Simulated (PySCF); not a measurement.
# C5H9NSi: what the fields show

```xyz
16

N    -2.6582    1.3078    2.1651
C    -2.2421    0.7814    1.2390
C    -1.6858    0.1439    0.0769
C    -0.2092    0.5131   -0.0791
C     0.4743   -0.1345   -1.3029
C     1.7858   -0.6114   -0.6463
Si    1.0901   -0.2698    1.1037
H    -2.2579    0.4647   -0.8013
H    -1.7999   -0.9389    0.1841
H    -0.1329    1.6022   -0.1273
H    -0.1079   -0.9806   -1.6679
H     0.6240    0.5535   -2.1345
H     2.6270    0.0233   -0.9168
H     2.0583   -1.6319   -0.9038
H     0.6003   -1.4483    1.8195
H     1.8267    0.6344    1.9799
```

Geometry: GFN2-xTB.

Method: PBE0/pcSseg-1, SCF density, gas phase, non-relativistic in PySCF 2.14.0.

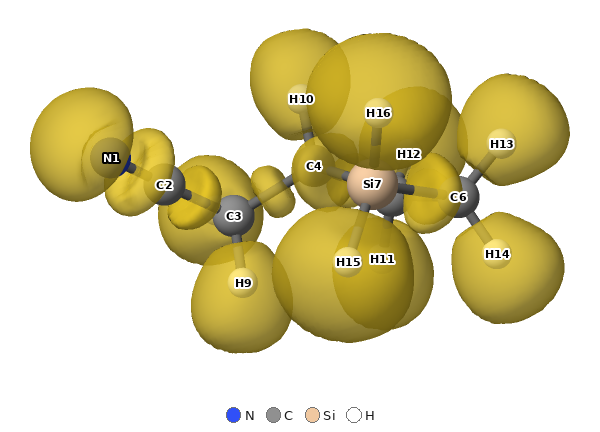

Figure 1. Isosurface of the ELF at 0.8 (yellow), seen from one side. Core shells and regions of very low density are left out.

Q: Identify the bonds, lone pairs and shells in this picture.

A: At this value the surface marks out four regions between bonded C–C atoms (shared pairs), one region between bonded C–N atoms (shared pairs), two regions between bonded C–Si atoms (shared pairs), nine regions around hydrogen nuclei and one lobe on N, pointing away from the bonds (lone pairs).


C–N (1.14 Å): the ELF peaks at about 0.85 between the atoms; a short, multiple covalent bond. C–C (1.44 Å): the ELF peaks at about 0.95 between the atoms: localised, covalent bonding.

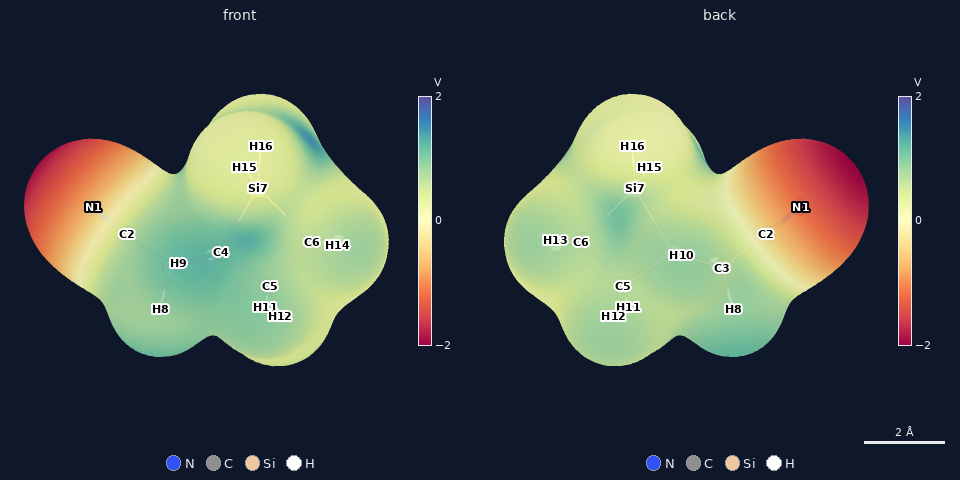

Figure 2. The electrostatic potential painted on the density surface at 0.002 e/bohr³, seen from the front and from behind; the colour scale runs from red (negative) to blue (positive).

Q: Which sites attract a positive test charge, and which a negative one?

A: A positive charge is drawn to the negative regions and a negative charge to the positive ones. The most negative region (about −2.0 V, or −46 kcal/mol for a unit charge) lies over N1, the most positive (about +1.4 V, or +32 kcal/mol for a unit charge) over Si7. N1 is a likely acceptor of a hydrogen bond.

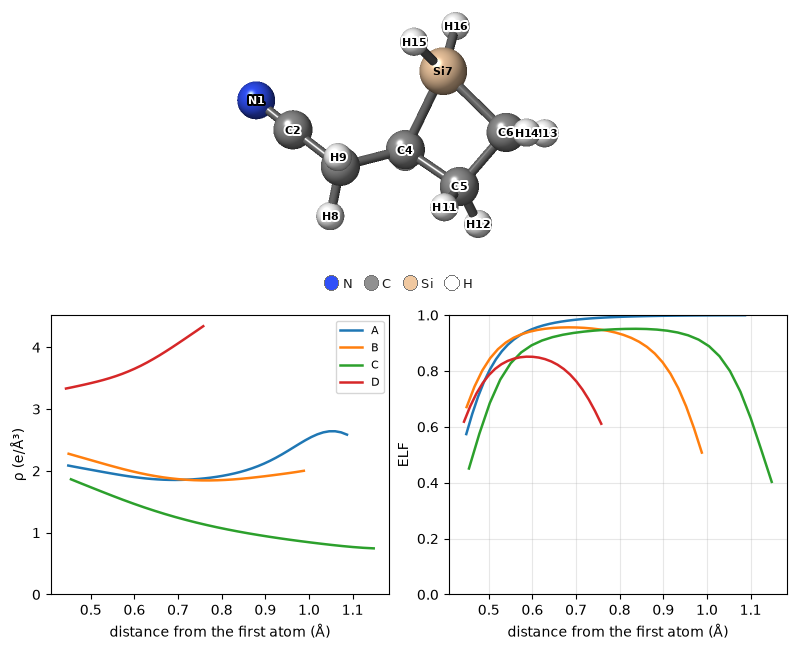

Figure 3. Total electron density and ELF along straight lines between neighbouring atoms. The curves leave out the atomic cores. The structure is drawn too.

Q: Which curve belongs to which contact (C–C, C–H, C–N and C–Si)? The first atom named is at distance zero.

A: Curve A: C–H (1.09 Å): ρ is about 2 e/Å³ halfway; the ELF climbs to about 1 towards the hydrogen, as it does in any bond to H; an ordinary covalent bond to hydrogen. Curve B: C–C (1.44 Å): the density is about 1.9 e/Å³ at the midpoint; the ELF peaks at about 0.95 between the atoms: a covalent bond. Curve C: C–Si (1.91 Å): the density is about 0.89 e/Å³ at the midpoint; the ELF peaks at about 0.95 between the atoms, as expected for a shared electron pair. Curve D: C–N (1.14 Å): the density is about 3.6 e/Å³ at the midpoint; the ELF peaks at about 0.85 between the atoms; a multiple bond.

Run time: the PBE0/pcSseg-1 NMR shielding run behind this (16 atoms in its input) took 32 s of wall time on one thread of Arm Neoverse V1, with a peak memory of 0.77 GiB. The host was shared with other jobs.
